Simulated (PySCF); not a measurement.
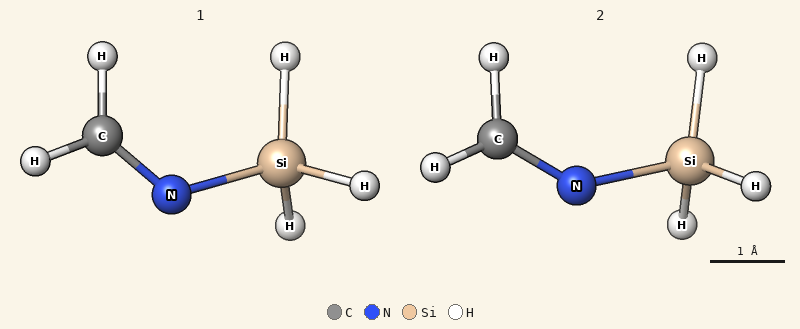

Two geometries of CH$_{5}$NSi, drawn at one scale. One is the start of a relaxation, the other its converged end. Style: ball-and-stick. Shown at a tilt.

The calculation used PBE0-D3(BJ)/def2-SVP geometry optimisation, gas phase in PySCF. 

Which geometry has the lower energy?

Structure 1 is the relaxed one. The start comes from GFN2-xTB. Its atoms were then displaced at random by about 0.03 Å. Over 8 geometry steps the energy falls by 47.1 kJ/mol. An H atom moves most after the best rigid fit: 0.26 Å. By element the largest moves are H 0.26 Å, N 0.16 Å, Si 0.13 Å, C 0.09 Å. Among the contacts that change: H–Si 1.403 → 1.491 Å, C–H 1.061 → 1.107 Å, C–N 1.301 → 1.261 Å, C–H 1.140 → 1.113 Å. Bond angles that change, for instance: C–N–Si 139.0° → 124.9°, H–Si–H 118.3° → 109.2°, N–Si–H 100.0° → 108.0°.

Run time: the PBE0-D3(BJ)/def2-SVP geometry optimisation behind this (8 atoms in its input) took 8.1 s on one thread of Intel Xeon 6975P-C, with a peak memory of 0.3 GiB. The host was shared, so the time is rough.
